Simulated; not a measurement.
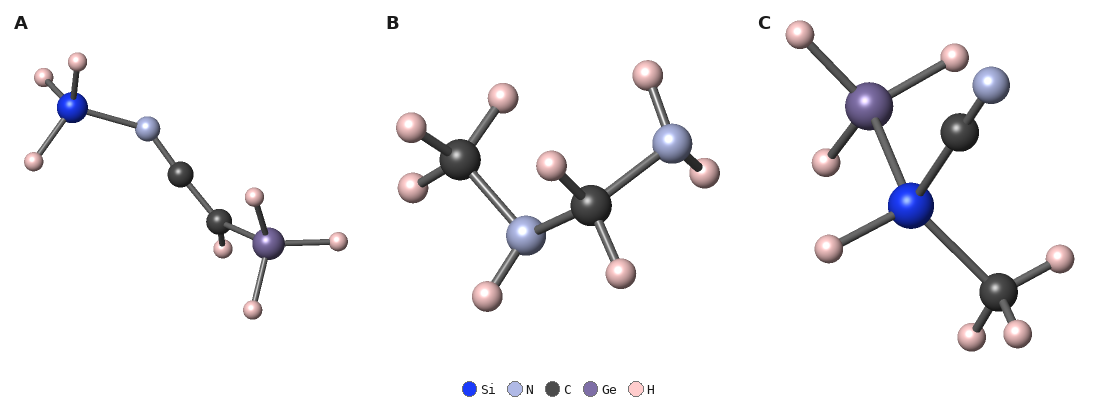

(Drawn from a calculation with the program.)

### Which panel belongs to which SMILES?
(1) C[Si@H]([GeH3])C#N
(2) [SiH3]N=C=[CH][GeH3]
(3) CNCN

A is (2), B is (3), C is (1).

Run times: 3 timed runs behind this (inputs of 12 atoms) needed 15 to 50 s of wall time each, on 2 to 4 threads of Arm Neoverse V1. The hosts were shared, and the program was a development build.
